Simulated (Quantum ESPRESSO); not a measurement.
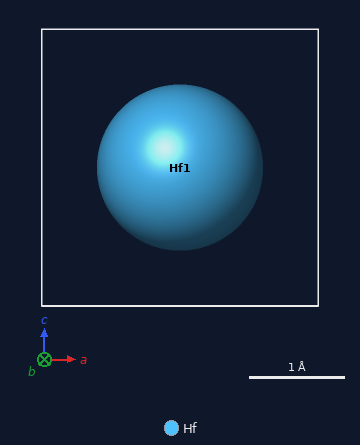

Figure 1. The structure (spheres-only view of the cell of the calculation, along the b axis; atoms are numbered from 1 in the order of the input).

# Run report: Hf, band-structure run

System: Hf (1 atom in the cell).
Method: Kohn-Sham DFT of a periodic cell, PBE, PseudoDojo 0.4.1 SR PBE standard, no spin polarisation (Quantum ESPRESSO 7.5).

The structure was built on a prototype by a generator; it need not be a known phase.

Input file
```
&CONTROL
  calculation = 'scf'
  prefix = 'pwscf'
  outdir = './tmp'
  pseudo_dir = './pseudo'
  tprnfor = .true.
  tstress = .true.
  disk_io = 'low'
/
&SYSTEM
  ibrav = 0
  A = 2.91381
  nat = 1
  ntyp = 1
  ecutwfc = 58
  nbnd = 12
  occupations = 'smearing'
  smearing = 'fd'
  degauss = 0.00367493
/
&ELECTRONS
  conv_thr = 2d-10
  electron_maxstep = 120
  mixing_beta = 0.5
/
ATOMIC_SPECIES
Hf   178.4900 Hf.upf
CELL_PARAMETERS alat
   1.0000000000    0.0000000000    0.0000000000
   0.0000000000    1.0000000000    0.0000000000
   0.0000000000    0.0000000000    1.0000000000
ATOMIC_POSITIONS alat
Hf     0.5000000000    0.5000000000    0.5000000000
K_POINTS automatic
9 9 9 0 0 0
```

File bands.in
```
&CONTROL
  calculation = 'bands'
  prefix = 'pwscf'
  outdir = './tmp'
  pseudo_dir = './pseudo'
  disk_io = 'low'
  verbosity = 'high'
/
&SYSTEM
  ibrav = 0
  A = 2.91381
  nat = 1
  ntyp = 1
  ecutwfc = 58
  nbnd = 12
  occupations = 'smearing'
  smearing = 'fd'
  degauss = 0.00367493
/
&ELECTRONS
  conv_thr = 1d-08
  electron_maxstep = 120
  mixing_beta = 0.5
  diago_full_acc = .true.
  startingwfc = 'random'
/
ATOMIC_SPECIES
Hf   178.4900 Hf.upf
CELL_PARAMETERS alat
   1.0000000000    0.0000000000    0.0000000000
   0.0000000000    1.0000000000    0.0000000000
   0.0000000000    0.0000000000    1.0000000000
ATOMIC_POSITIONS alat
Hf     0.5000000000    0.5000000000    0.5000000000
K_POINTS crystal
60
 0.0000000000  0.0000000000  0.0000000000 1
 0.0000000000  0.0714285714  0.0000000000 1
 0.0000000000  0.1428571429  0.0000000000 1
 0.0000000000  0.2142857143  0.0000000000 1
 0.0000000000  0.2857142857  0.0000000000 1
 0.0000000000  0.3571428571  0.0000000000 1
 0.0000000000  0.4285714286  0.0000000000 1
 0.0000000000  0.5000000000  0.0000000000 1
 0.0714285714  0.5000000000  0.0000000000 1
 0.1428571429  0.5000000000  0.0000000000 1
 0.2142857143  0.5000000000  0.0000000000 1
 0.2857142857  0.5000000000  0.0000000000 1
 0.3571428571  0.5000000000  0.0000000000 1
 0.4285714286  0.5000000000  0.0000000000 1
 0.5000000000  0.5000000000  0.0000000000 1
 0.4545454545  0.4545454545  0.0000000000 1
 0.4090909091  0.4090909091  0.0000000000 1
 0.3636363636  0.3636363636  0.0000000000 1
 0.3181818182  0.3181818182  0.0000000000 1
 0.2727272727  0.2727272727  0.0000000000 1
 0.2272727273  0.2272727273  0.0000000000 1
 0.1818181818  0.1818181818  0.0000000000 1
 0.1363636364  0.1363636364  0.0000000000 1
 0.0909090909  0.0909090909  0.0000000000 1
 0.0454545455  0.0454545455  0.0000000000 1
 0.0000000000  0.0000000000  0.0000000000 1
 0.0357142857  0.0357142857  0.0357142857 1
 0.0714285714  0.0714285714  0.0714285714 1
 0.1071428571  0.1071428571  0.1071428571 1
 0.1428571429  0.1428571429  0.1428571429 1
 0.1785714286  0.1785714286  0.1785714286 1
 0.2142857143  0.2142857143  0.2142857143 1
 0.2500000000  0.2500000000  0.2500000000 1
 0.2857142857  0.2857142857  0.2857142857 1
 0.3214285714  0.3214285714  0.3214285714 1
 0.3571428571  0.3571428571  0.3571428571 1
 0.3928571429  0.3928571429  0.3928571429 1
 0.4285714286  0.4285714286  0.4285714286 1
 0.4642857143  0.4642857143  0.4642857143 1
 0.5000000000  0.5000000000  0.5000000000 1
 0.4545454545  0.5000000000  0.4545454545 1
 0.4090909091  0.5000000000  0.4090909091 1
 0.3636363636  0.5000000000  0.3636363636 1
 0.3181818182  0.5000000000  0.3181818182 1
 0.2727272727  0.5000000000  0.2727272727 1
 0.2272727273  0.5000000000  0.2272727273 1
 0.1818181818  0.5000000000  0.1818181818 1
 0.1363636364  0.5000000000  0.1363636364 1
 0.0909090909  0.5000000000  0.0909090909 1
 0.0454545455  0.5000000000  0.0454545455 1
 0.0000000000  0.5000000000  0.0000000000 1
 0.5000000000  0.5000000000  0.0000000000 1
 0.5000000000  0.5000000000  0.0625000000 1
 0.5000000000  0.5000000000  0.1250000000 1
 0.5000000000  0.5000000000  0.1875000000 1
 0.5000000000  0.5000000000  0.2500000000 1
 0.5000000000  0.5000000000  0.3125000000 1
 0.5000000000  0.5000000000  0.3750000000 1
 0.5000000000  0.5000000000  0.4375000000 1
 0.5000000000  0.5000000000  0.5000000000 1
```

Run on 1 thread of Arm Neoverse V1, 24 GiB of memory available, shared host.

Run as:
```bash
OMP_NUM_THREADS=1 pw.x -in pw.in > pw.out
OMP_NUM_THREADS=1 pw.x -in bands.in > bands.out
```

The program's output
```
This program is part of the open-source Quantum ESPRESSO suite
     for quantum simulation of materials; please cite
         "P. Giannozzi et al., J. Phys.:Condens. Matter 21 395502 (2009);
         "P. Giannozzi et al., J. Phys.:Condens. Matter 29 465901 (2017);
         "P. Giannozzi et al., J. Chem. Phys. 152 154105 (2020);
          URL
     in publications or presentations arising from this work. More details at

     Message from routine setup:
     using ibrav=0 with symmetry is DISCOURAGED, use correct ibrav instead

     G-vector sticks info
     --------------------
     sticks:   dense  smooth     PW     G-vecs:    dense   smooth      PW
     Sum         561     561    177                 9939     9939    1743

     Using Slab Decomposition

     bravais-lattice index     =            0
     lattice parameter (alat)  =       5.5063  a.u.
     unit-cell volume          =     166.9476 (a.u.)^3
     number of atoms/cell      =            1
     number of atomic types    =            1
     number of electrons       =        12.00
     number of Kohn-Sham states=           12
     kinetic-energy cutoff     =      58.0000  Ry
     charge density cutoff     =     232.0000  Ry
     scf convergence threshold =      2.0E-10
     mixing beta               =       0.5000
     number of iterations used =            8  plain     mixing
     Exchange-correlation= PBE
                           (   1   4   3   4   0   0   0)

     celldm(1)=   5.506303  celldm(2)=   0.000000  celldm(3)=   0.000000
     celldm(4)=   0.000000  celldm(5)=   0.000000  celldm(6)=   0.000000

     crystal axes: (cart. coord. in units of alat)
               a(1) = (   1.000000   0.000000   0.000000 )
               a(2) = (   0.000000   1.000000   0.000000 )
               a(3) = (   0.000000   0.000000   1.000000 )

     reciprocal axes: (cart. coord. in units 2 pi/alat)
               b(1) = (  1.000000  0.000000  0.000000 )
               b(2) = (  0.000000  1.000000  0.000000 )
               b(3) = (  0.000000  0.000000  1.000000 )

     PseudoPot. # 1 for Hf read from file:
     Hf.upf
     Pseudo is Norm-conserving + core correction, Zval = 12.0
     Generated using ONCVPSP code by D. R. Hamann
     Using radial grid of 1656 points,  8 beta functions with:
                l(1) =   0
                l(2) =   0
                l(3) =   1
                l(4) =   1
                l(5) =   2
                l(6) =   2
                l(7) =   3
                l(8) =   3

     atomic species   valence    mass     pseudopotential
     Hf               12.00   178.49000     Hf( 1.00)

     48 Sym. Ops., with inversion, found

   Cartesian axes

     site n.     atom                  positions (alat units)
         1        Hf     tau(   1) = (   0.5000000   0.5000000   0.5000000  )

     number of k points=    35  Fermi-Dirac smearing, width (Ry)=  0.0037
                       cart. coord. in units 2pi/alat
        k(    1) = (   0.0000000   0.0000000   0.0000000), wk =   0.0027435
        k(    2) = (   0.0000000   0.0000000   0.1111111), wk =   0.0164609
        k(    3) = (   0.0000000   0.0000000   0.2222222), wk =   0.0164609
        k(    4) = (   0.0000000   0.0000000   0.3333333), wk =   0.0164609
        k(    5) = (   0.0000000   0.0000000   0.4444444), wk =   0.0164609
        k(    6) = (   0.0000000   0.1111111   0.1111111), wk =   0.0329218
        k(    7) = (   0.0000000   0.1111111   0.2222222), wk =   0.0658436
        k(    8) = (   0.0000000   0.1111111   0.3333333), wk =   0.0658436
        k(    9) = (   0.0000000   0.1111111   0.4444444), wk =   0.0658436
        k(   10) = (   0.0000000   0.2222222   0.2222222), wk =   0.0329218
        k(   11) = (   0.0000000   0.2222222   0.3333333), wk =   0.0658436
        k(   12) = (   0.0000000   0.2222222   0.4444444), wk =   0.0658436
        k(   13) = (   0.0000000   0.3333333   0.3333333), wk =   0.0329218
        k(   14) = (   0.0000000   0.3333333   0.4444444), wk =   0.0658436
        k(   15) = (   0.0000000   0.4444444   0.4444444), wk =   0.0329218
        k(   16) = (   0.1111111   0.1111111   0.1111111), wk =   0.0219479
        k(   17) = (   0.1111111   0.1111111   0.2222222), wk =   0.0658436
        k(   18) = (   0.1111111   0.1111111   0.3333333), wk =   0.0658436
        k(   19) = (   0.1111111   0.1111111   0.4444444), wk =   0.0658436
        k(   20) = (   0.1111111   0.2222222   0.2222222), wk =   0.0658436
        k(   21) = (   0.1111111   0.2222222   0.3333333), wk =   0.1316872
        k(   22) = (   0.1111111   0.2222222   0.4444444), wk =   0.1316872
        k(   23) = (   0.1111111   0.3333333   0.3333333), wk =   0.0658436
        k(   24) = (   0.1111111   0.3333333   0.4444444), wk =   0.1316872
        k(   25) = (   0.1111111   0.4444444   0.4444444), wk =   0.0658436
        k(   26) = (   0.2222222   0.2222222   0.2222222), wk =   0.0219479
        k(   27) = (   0.2222222   0.2222222   0.3333333), wk =   0.0658436
        k(   28) = (   0.2222222   0.2222222   0.4444444), wk =   0.0658436
        k(   29) = (   0.2222222   0.3333333   0.3333333), wk =   0.0658436
        k(   30) = (   0.2222222   0.3333333   0.4444444), wk =   0.1316872
        k(   31) = (   0.2222222   0.4444444   0.4444444), wk =   0.0658436
        k(   32) = (   0.3333333   0.3333333   0.3333333), wk =   0.0219479
        k(   33) = (   0.3333333   0.3333333   0.4444444), wk =   0.0658436
        k(   34) = (   0.3333333   0.4444444   0.4444444), wk =   0.0658436
        k(   35) = (   0.4444444   0.4444444   0.4444444), wk =   0.0219479

     Dense  grid:     9939 G-vectors     FFT dimensions: (  27,  27,  27)

     Initial potential from superposition of free atoms

     starting charge      11.9981, renormalised to      12.0000
     Starting wfcs are   10 randomized atomic wfcs +    2 random wfcs

     Self-consistent Calculation

     iteration #  1     ecut=    58.00 Ry     beta= 0.50
     Davidson diagonalization with overlap
     ethr =  1.00E-02,  avg # of iterations =  5.3

     Threshold (ethr) on eigenvalues was too large:
     Diagonalizing with lowered threshold

     Davidson diagonalization with overlap
     ethr =  6.69E-05,  avg # of iterations =  3.8

     total energy              =    -112.74813852 Ry
     estimated scf accuracy    <       0.00854147 Ry

     iteration #  2     ecut=    58.00 Ry     beta= 0.50
     Davidson diagonalization with overlap
     ethr =  7.12E-05,  avg # of iterations =  1.4

     total energy              =    -112.74915321 Ry
     estimated scf accuracy    <       0.00106726 Ry

     iteration #  3     ecut=    58.00 Ry     beta= 0.50
     Davidson diagonalization with overlap
     ethr =  8.89E-06,  avg # of iterations =  1.5

     total energy              =    -112.74924749 Ry
     estimated scf accuracy    <       0.00014511 Ry

     iteration #  4     ecut=    58.00 Ry     beta= 0.50
     Davidson diagonalization with overlap
     ethr =  1.21E-06,  avg # of iterations =  2.3

     total energy              =    -112.74925321 Ry
     estimated scf accuracy    <       0.00000014 Ry

     iteration #  5     ecut=    58.00 Ry     beta= 0.50
     Davidson diagonalization with overlap
     ethr =  1.19E-09,  avg # of iterations =  3.8

     total energy              =    -112.74925351 Ry
     estimated scf accuracy    <       0.00000004 Ry

     iteration #  6     ecut=    58.00 Ry     beta= 0.50
     Davidson diagonalization with overlap
     ethr =  3.70E-10,  avg # of iterations =  2.0

     total energy              =    -112.74925352 Ry
     estimated scf accuracy    <       0.00000002 Ry

     iteration #  7     ecut=    58.00 Ry     beta= 0.50
     Davidson diagonalization with overlap
     ethr =  1.30E-10,  avg # of iterations =  2.0

     End of self-consistent calculation

          k = 0.0000 0.0000 0.0000 (  1237 PWs)   bands (ev):

   -49.1141 -17.3400 -17.3400 -17.3400   6.1044  11.1894  11.1894  19.0928
    19.0928  19.0928  25.3787  25.3787

          k = 0.0000 0.0000 0.1111 (  1257 PWs)   bands (ev):

   -49.1072 -17.4554 -17.3304 -17.3304   6.4222  11.2825  11.4827  18.4789
    18.4789  19.1343  23.9163  26.1369

          k = 0.0000 0.0000 0.2222 (  1261 PWs)   bands (ev):

   -49.0897 -17.7385 -17.3061 -17.3061   7.2597  11.5311  12.2026  17.3065
    17.3065  19.2415  21.9685  27.6987

          k = 0.0000 0.0000 0.3333 (  1238 PWs)   bands (ev):

   -49.0696 -18.0459 -17.2782 -17.2782   8.3495  11.8395  12.7317  16.2991
    16.2991  19.3670  21.2197  26.3094

          k = 0.0000 0.0000 0.4444 (  1230 PWs)   bands (ev):

   -49.0565 -18.2392 -17.2599 -17.2599   9.2848  12.0589  12.5675  15.7453
    15.7453  19.4512  21.9225  25.3144

          k = 0.0000 0.1111 0.1111 (  1259 PWs)   bands (ev):

   -49.1003 -17.4511 -17.4391 -17.3209   6.7397  11.4722  11.6839  17.7877
    18.3813  18.6987  24.4624  24.8640

          k = 0.0000 0.1111 0.2222 (  1262 PWs)   bands (ev):

   -49.0828 -17.7269 -17.4188 -17.2967   7.5730  11.7524  12.3721  16.5792
    17.3542  18.7144  22.6517  26.0077

          k = 0.0000 0.1111 0.3333 (  1243 PWs)   bands (ev):

   -49.0628 -18.0326 -17.3891 -17.2690   8.6605  12.0609  12.7424  15.9077
    16.3693  18.8569  21.6329  26.7421

          k = 0.0000 0.1111 0.4444 (  1239 PWs)   bands (ev):

   -49.0498 -18.2248 -17.3696 -17.2508   9.6389  12.1624  12.3975  15.8224
    15.8430  18.9566  21.9844  25.9420

          k = 0.0000 0.2222 0.2222 (  1255 PWs)   bands (ev):

   -49.0654 -17.7099 -17.6831 -17.2728   8.3721  12.0537  13.0598  15.4089
    17.3189  17.8196  23.6358  24.0354

          k = 0.0000 0.2222 0.3333 (  1245 PWs)   bands (ev):

   -49.0456 -17.9986 -17.6616 -17.2455   9.3783  12.0109  13.4885  15.3637
    16.5494  17.8110  22.3287  25.0666

          k = 0.0000 0.2222 0.4444 (  1239 PWs)   bands (ev):

   -49.0326 -18.1881 -17.6392 -17.2276  10.3705  11.4277  13.4039  16.0257
    16.1089  17.9258  22.0498  26.3128

          k = 0.0000 0.3333 0.3333 (  1242 PWs)   bands (ev):

   -49.0259 -17.9688 -17.9490 -17.2187  10.0454  11.5996  14.9824  15.2558
    16.6682  16.9672  22.3685  24.2341

          k = 0.0000 0.3333 0.4444 (  1249 PWs)   bands (ev):

   -49.0130 -18.1460 -17.9330 -17.2011  10.3057  11.4522  15.1266  16.2729
    16.4479  16.9856  21.8642  25.0824

          k = 0.0000 0.4444 0.4444 (  1246 PWs)   bands (ev):

   -49.0002 -18.1196 -18.1166 -17.1837   9.8920  11.8508  16.4297  16.4714
    16.6948  16.6962  21.4596  25.0237

          k = 0.1111 0.1111 0.1111 (  1267 PWs)   bands (ev):

   -49.0934 -17.4467 -17.4291 -17.4291   7.0569  11.7756  11.7756  17.5725
    18.0200  18.0200  24.8670  25.6888

          k = 0.1111 0.1111 0.2222 (  1261 PWs)   bands (ev):

   -49.0760 -17.7154 -17.4141 -17.4035   7.8854  12.0254  12.4953  16.5631
    16.7398  18.0966  23.3566  26.3260

          k = 0.1111 0.1111 0.3333 (  1242 PWs)   bands (ev):

   -49.0560 -18.0193 -17.3844 -17.3741   8.9699  12.3540  12.7221  15.6205
    16.3042  18.2756  22.1379  27.2313

          k = 0.1111 0.1111 0.4444 (  1234 PWs)   bands (ev):

   -49.0430 -18.2105 -17.3649 -17.3549  10.0058  12.0465  12.6148  14.9679
    16.7457  18.4016  22.1041  26.4948

          k = 0.1111 0.2222 0.2222 (  1239 PWs)   bands (ev):

   -49.0586 -17.6986 -17.6718 -17.3831   8.6751  12.3955  13.1172  15.5005
    16.6874  17.0962  24.5602  24.5826

          k = 0.1111 0.2222 0.3333 (  1245 PWs)   bands (ev):

   -49.0388 -17.9857 -17.6505 -17.3541   9.6631  12.3431  13.5018  15.0818
    16.4374  17.1709  23.0001  25.6370

          k = 0.1111 0.2222 0.4444 (  1248 PWs)   bands (ev):

   -49.0259 -18.1742 -17.6284 -17.3351  10.6777  11.6437  13.5510  14.6037
    17.3166  17.4578  22.2941  26.6768

          k = 0.1111 0.3333 0.3333 (  1241 PWs)   bands (ev):

   -49.0192 -17.9561 -17.9366 -17.3257  10.2534  12.0099  14.6005  14.9739
    16.6287  16.7695  23.1924  24.5738

          k = 0.1111 0.3333 0.4444 (  1241 PWs)   bands (ev):

   -49.0064 -18.1325 -17.9206 -17.3070  10.4347  11.9686  14.6487  14.8491
    16.8665  17.9545  22.2640  25.3203

          k = 0.1111 0.4444 0.4444 (  1248 PWs)   bands (ev):

   -48.9936 -18.1064 -18.1034 -17.2885  10.0314  12.4395  14.8123  14.8337
    18.2077  18.2589  21.7141  24.9295

          k = 0.2222 0.2222 0.2222 (  1244 PWs)   bands (ev):

   -49.0414 -17.6807 -17.6432 -17.6432   9.4020  13.2584  13.2584  15.6425
    15.8067  15.8067  25.1297  26.4381

          k = 0.2222 0.2222 0.3333 (  1247 PWs)   bands (ev):

   -49.0218 -17.9528 -17.6332 -17.6104  10.2366  13.1888  13.3865  14.7887
    16.0302  16.5183  24.0881  25.9346

          k = 0.2222 0.2222 0.4444 (  1247 PWs)   bands (ev):

   -49.0089 -18.1387 -17.6113 -17.5889  10.9812  12.3849  13.3892  14.3330
    16.2678  18.4836  22.7266  25.6202

          k = 0.2222 0.3333 0.3333 (  1241 PWs)   bands (ev):

   -49.0023 -17.9239 -17.9048 -17.5888  10.6479  12.8534  13.6459  14.8589
    16.6650  16.7309  24.2550  24.8897

          k = 0.2222 0.3333 0.4444 (  1235 PWs)   bands (ev):

   -48.9895 -18.0980 -17.8892 -17.5676  10.7515  12.8178  13.2290  14.7758
    16.8464  19.1495  22.9819  24.0207

          k = 0.2222 0.4444 0.4444 (  1236 PWs)   bands (ev):

   -48.9768 -18.0726 -18.0697 -17.5467  10.4168  13.0449  13.2485  14.4634
    19.2930  19.6288  22.4543  22.9869

          k = 0.3333 0.3333 0.3333 (  1229 PWs)   bands (ev):

   -48.9829 -17.8944 -17.8683 -17.8683  10.9513  12.7122  12.7122  16.7389
    16.7389  17.0646  22.9989  26.5657

          k = 0.3333 0.3333 0.4444 (  1243 PWs)   bands (ev):

   -48.9702 -18.0585 -17.8609 -17.8444  11.0263  12.1792  12.5341  16.8215
    17.1057  19.9065  22.1219  23.7878

          k = 0.3333 0.4444 0.4444 (  1252 PWs)   bands (ev):

   -48.9576 -18.0337 -18.0310 -17.8287  10.9296  12.0248  12.1021  17.0615
    19.8383  20.5703  21.1012  23.3529

          k = 0.4444 0.4444 0.4444 (  1262 PWs)   bands (ev):

   -48.9451 -18.0093 -18.0055 -18.0055  11.2760  11.4994  11.4994  19.9572
    20.0646  20.0646  21.3317  23.9381

     the Fermi energy is    12.5279 ev

!    total energy              =    -112.74925352 Ry
     estimated scf accuracy    <          1.7E-10 Ry
     smearing contrib. (-TS)   =      -0.00094635 Ry
     internal energy E=F+TS    =    -112.74830717 Ry

     The total energy is F=E-TS. E is the sum of the following terms:
     one-electron contribution =     -26.52688487 Ry
     hartree contribution      =      16.46252770 Ry
     xc contribution           =     -28.48337545 Ry
     ewald contribution        =     -74.20057454 Ry

     convergence has been achieved in   7 iterations

     Forces acting on atoms (cartesian axes, Ry/au):

     atom    1 type  1   force =     0.00000000    0.00000000    0.00000000

     Total force =     0.000000     Total SCF correction =     0.000000

     Computing stress (Cartesian axis) and pressure

          total   stress  (Ry/bohr**3)                   (kbar)     P=        2.79
   0.00001893   0.00000000   0.00000000            2.79        0.00        0.00
   0.00000000   0.00001893   0.00000000            0.00        2.79        0.00
   0.00000000   0.00000000   0.00001893            0.00        0.00        2.79

=------------------------------------------------------------------------------=
   JOB DONE.
=------------------------------------------------------------------------------=
```

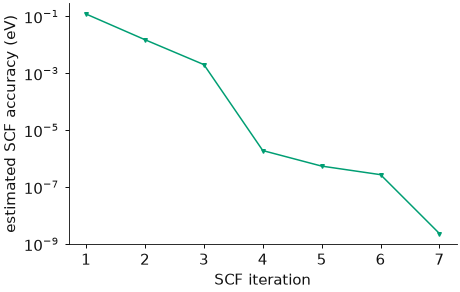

Figure 2. Convergence of the self-consistent field: estimated SCF accuracy against the iteration. The field takes 7 iterations in all.

Key numbers

```csv
quantity,value
outcome,converged
space group (tolerance 0.01 Å),Pm-3m (221)
electrons treated,12
free energy,−1534.0317 eV
Fermi energy of the self-consistent step,12.528 eV
gap on the k-point mesh,none (metallic)
pressure,0.28 GPa
largest force (length of the vector),under 0.001 eV/Å
wall time,16 s
peak memory,0.09 GiB
```

Spin–orbit coupling is left out, which matters for Hf.
